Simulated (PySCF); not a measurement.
# CH4ClSi (SMILES [SiH2]CCl): U-mPWPW91/pcseg-0 (Coulomb fitting set)

Aim: the vertical doublet–quartet gap of CH4ClSi at U-mPWPW91/pcseg-0 (Coulomb fitting set), from 2 runs. The job is set up through a Python script.

The calculation is run with PySCF 2.14.0.

5 further runs of the same task are left out: 1 that didn't finish, 4 set aside as unsound or not needed.

## (1) The molecule

The species is CH4ClSi (7 atoms), meant as a doublet with charge 0. As SMILES, `[SiH2]CCl`. Geometry: relaxed at GFN2-xTB. This is one conformer, not always the lowest.

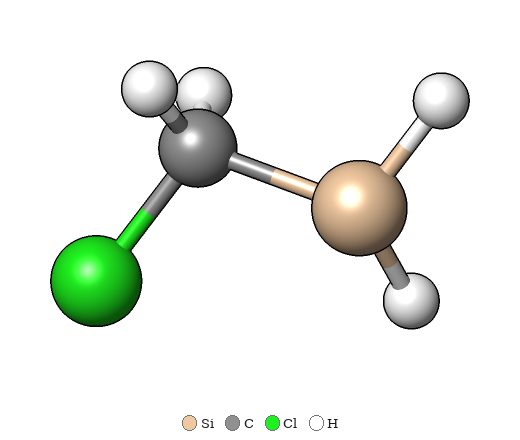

Viewed from a chosen angle; silicon light orange, carbon grey, chlorine green, hydrogen white.

## (2) Energy and forces at U-mPWPW91/pcseg-0 (Coulomb fitting set)

The input, job.py:

```python
# [SiH2]CCl
from pyscf import gto, dft

system = gto.M(
    atom='''
Si      -0.545550       0.186730      -1.006000
C        0.561640      -0.080140       0.523650
Cl       0.748560      -1.837440       0.815800
H       -1.797100      -0.541410      -0.881770
H       -0.656700       1.611140      -1.294190
H        1.563960       0.327040       0.409970
H        0.125200       0.334090       1.432550
''',
    verbose=4,
    symmetry=True,
    spin=1,
    max_memory=1860,
    basis='pcseg-0',
)

calc0 = dft.UKS(system)
calc0.xc = 'mpw91,pw91'
calc0 = calc0.density_fit(auxbasis='def2-universal-jfit')
calc0.max_cycle = 100
calc0.kernel()

e_tot = calc0.e_tot
print('E = %.10f Eh' % e_tot)
grad = calc0.nuc_grad_method().kernel()
```

The run is started by

```console
$ OMP_NUM_THREADS=1 python job.py
```

Log:

```text
PySCF version 2.14.0

[... 100 lines left out ...]
converged SCF energy = -789.171857551902  <S^2> = 0.7517092  2S+1 = 2.0017085
[... 2 lines left out ...]
******** <class 'pyscf.df.grad.uks.Gradients'> for <class 'pyscf.df.df_jk.DFUKS'> ********
unit = Eh/Bohr
grid_response = False
--------------- DFUKS gradients ---------------
         x                y                z
0 Si    -0.0136031440     0.0044582040     0.0083486461
1 C     0.0046439075    -0.0368019784     0.0041274863
2 Cl    -0.0062597817     0.0554112697    -0.0095329234
3 H     0.0145895161     0.0061741003    -0.0021815680
4 H     0.0039509453    -0.0157496507     0.0034888581
5 H    -0.0077697272    -0.0069116812     0.0031368434
6 H     0.0044530467    -0.0065937638    -0.0073810460
----------------------------------------------
```

Run time: 7.5 s. Hardware: 1 thread of Intel Xeon at 2.80GHz (Skylake/Cascade Lake), shared host; peak memory 0.46 GiB.

## (3) The quartet, same level

The input, input.py:

```python
from pyscf import gto, dft

mol = gto.M(
    atom='''
Si      -0.545550       0.186730      -1.006000
C        0.561640      -0.080140       0.523650
Cl       0.748560      -1.837440       0.815800
H       -1.797100      -0.541410      -0.881770
H       -0.656700       1.611140      -1.294190
H        1.563960       0.327040       0.409970
H        0.125200       0.334090       1.432550
''',
    max_memory=1860,
    basis='pcseg-0',
    symmetry=True,
    verbose=4,
    spin=3,
)

calc0 = dft.UKS(mol)
calc0.xc = 'mpw91,pw91'
calc0 = calc0.density_fit(auxbasis='def2-universal-jfit')
calc0.max_cycle = 100
calc0.kernel()
if not calc0.converged:
    calc0 = calc0.newton().run(calc0.mo_coeff, calc0.mo_occ)

e_final = calc0.e_tot
print('E(%s) = %.9f' % ('MPWPW91', e_final))
grad = calc0.nuc_grad_method().kernel()
```

The run is started by

```console
$ OMP_NUM_THREADS=1 python input.py
```

Log:

```text
PySCF version 2.14.0

[... 69 lines left out ...]
[... the frontier-level lines of each cycle are left out ...]
[... 11 lines left out ...]
[... 11 lines left out ...]
[... 11 lines left out ...]
[... 11 lines left out ...]
[... 5 lines left out ...]

cycle= 11 E= -788.943773323976  delta_E= -1.95e-10  |g|= 2.47e-06  |ddm|= 0.000112


Extra cycle  E= -788.943773323952  delta_E= 2.36e-11  |g|= 5.67e-06  |ddm|= 3.67e-05
converged SCF energy = -788.943773323952  <S^2> = 3.7521269  2S+1 = 4.0010633
E(MPWPW91) = -788.943773324

******** <class 'pyscf.df.grad.uks.Gradients'> for <class 'pyscf.df.df_jk.DFUKS'> ********
unit = Eh/Bohr
grid_response = False
--------------- DFUKS gradients ---------------
         x                y                z
0 Si    -0.0147976337    -0.0134522175     0.0186281932
1 C     0.0021273029    -0.1451152663    -0.0024156282
2 Cl    -0.0218218165     0.1867437803    -0.0325578166
3 H     0.0149676749     0.0085932834    -0.0055592467
4 H     0.0111585787    -0.0186660336     0.0110551062
5 H    -0.0101770527    -0.0071450108     0.0172172325
6 H     0.0185493691    -0.0109706281    -0.0063590385
----------------------------------------------
```

It took 8.7 s on 1 thread of Intel Xeon at 2.80GHz (Skylake/Cascade Lake), shared host; peak memory 0.47 GiB.

## (4) Results

Level: U-mPWPW91/pcseg-0 (Coulomb fitting set).

| quantity | value |
| --- | --- |
| doublet: total energy | -789.17186 Eh |
| doublet: dipole moment | 2.04 D |
| doublet: HOMO energy (highest over α and β) | -5.36 eV |
| doublet: LUMO energy (lowest over α and β) | -3.55 eV |
| doublet: ⟨S²⟩ | 0.752 |
| doublet: largest force on an atom | 2.909 eV/Å |
| quartet: total energy | -788.94377 Eh |
| quartet: dipole moment | 0.64 D |
| quartet: HOMO energy (highest over α and β) | -0.92 eV |
| quartet: ⟨S²⟩ | 3.752 |
| quartet: largest force on an atom | 9.812 eV/Å |
| vertical energy of the quartet above the doublet | 6.206 eV |

At this shape the quartet lies 6.21 eV (599 kJ/mol) above the doublet. The largest force (doublet) is 2.91 eV/Å: the shape isn't a stationary point for this species at this level. Mulliken charges (quartet) run from -0.98 on C2 to +0.35 on Si1.
